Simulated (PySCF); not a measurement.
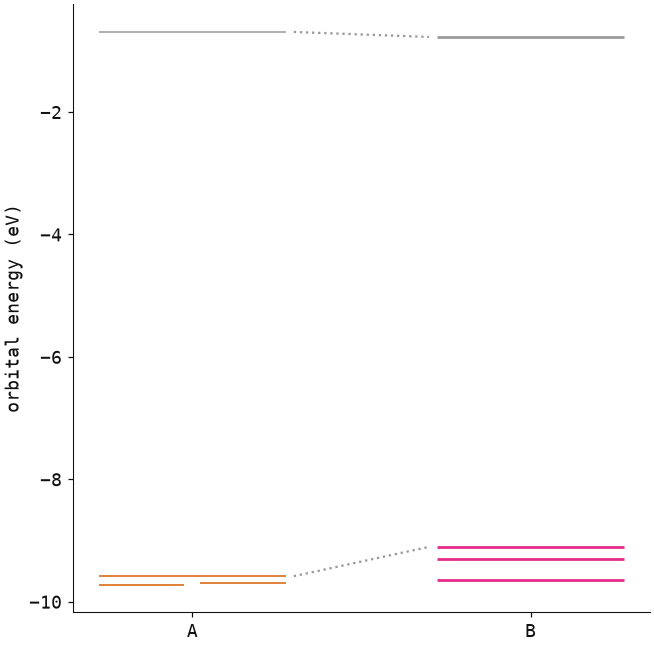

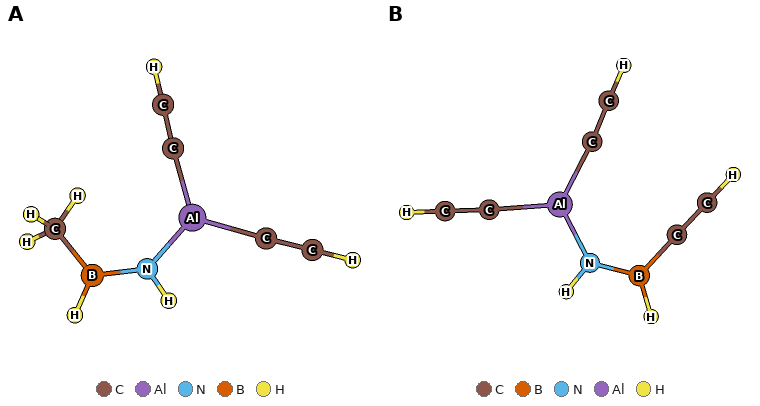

Related molecules: A is C₅H₇AlBN, SMILES C#[C][Al]([C]#C)[NH]BC, singlet; B is C₆H₅AlBN, SMILES C#CB[NH][Al]([C]#C)[C]#C, singlet. Frontier orbital energies, CAM-B3LYP/def2-SVPD in PySCF, at a GFN2-xTB geometry (no frequency check); drawn are at most three filled levels and, in grey, the LUMO with any level within 0.03 eV of it; dotted lines join the HOMOs and the LUMOs.

> What does the change do to the frontier levels?

From A to B the HOMO rises by 0.48 eV and the LUMO falls by 0.08 eV, so the separation goes from 8.89 to 8.33 eV.

Caveats, for all or some of the runs: one conformer of a flexible molecule; the tight-binding geometry is rougher than a DFT one and adds to the error.

Cost: of two timed runs behind this (TDDFT CAM-B3LYP/def2-SVPD; inputs of 14 to 15 atoms), the shorter needed 80 s of wall time and the longer 88 s, on one thread of Arm Neoverse N1. The hosts were shared with other jobs.
